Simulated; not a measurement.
System: BiB₂Sb (ordered alloy on zincblende lattice), space group P-4m2, 4 atoms in the cell, relaxed with r2SCAN; a = 3.793 Å, c = 5.365 Å (tetragonal axes). Starting point: PBE, built-in PAW set, no spin polarisation, no spin-orbit coupling, 4×4×4 k mesh, 420 eV cutoff, fixed occupations. Many-body step: G0W0 with empty bands 230, screening cutoff 120 eV and frequency treatment contour deformation.

In PBE the smallest gap over these k points is 0.64 eV, with direct gaps of 0.84 eV at Γ, 1.60 eV at (0.00, 0.00, 0.25) and 1.98 eV at R.

> What does G0W0 give?

Over the k points that were corrected, the smallest gap goes from 0.64 eV in PBE (Γ to (0.00, 0.00, 0.25)) to 0.92 eV in G0W0 (Γ to (0.00, 0.00, 0.25)), a change of +0.28 eV (+44 %). Counted from the valence top, the lowest empty level moves by +0.22 eV at Γ, +0.28 eV at (0.00, 0.00, 0.25) and +0.45 eV at R; over the 10 points that were corrected the shifts run from +0.22 to +0.48 eV: a spread of 0.26 eV on a mean of 0.35 eV, so one scissor shift doesn't describe this level. Only two empty levels a point were corrected, so a higher one could drop under them. The top filled level also moves against the valence top, by −0.16 eV at M. The quasiparticle weight (renormalisation factor) lies between 0.75 and 0.79 for the top filled and first empty levels.

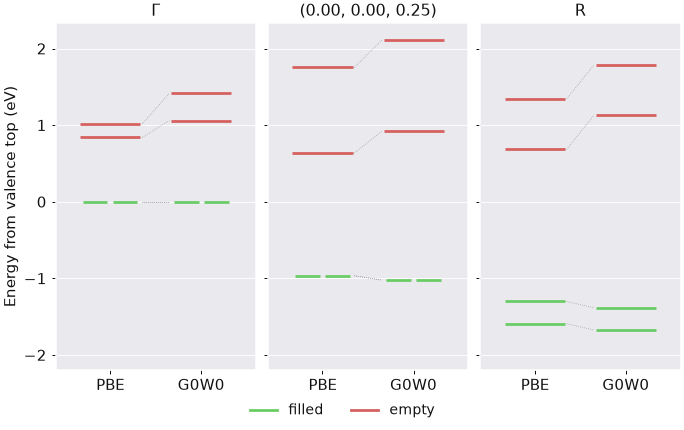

Levels at Γ, (0.00, 0.00, 0.25) and R in PBE and in G0W0, each set counted from its own valence top. Only the states that were corrected are drawn, so degenerate partners can be missing.

| k point | PBE direct gap (eV) | G0W0 direct gap (eV) |
| --- | --- | --- |
| Γ | 0.84 | 1.06 |
| (0.00, 0.00, 0.25) | 1.60 | 1.94 |
| R | 1.98 | 2.52 |

The GW screening of so narrow a gap isn't settled on this k mesh. Spin-orbit coupling is left out, which matters for Bi and Sb. The k mesh is thin for GW. The cell was built by a generator and needn't be a form met in nature. Bands, cutoffs and mesh are finite, so these values aren't at the basis limit.

Cost: the run behind this (4 atoms in its input) took 2.5 min (wall time) on 2 threads (processor not recorded). The program was a development build.
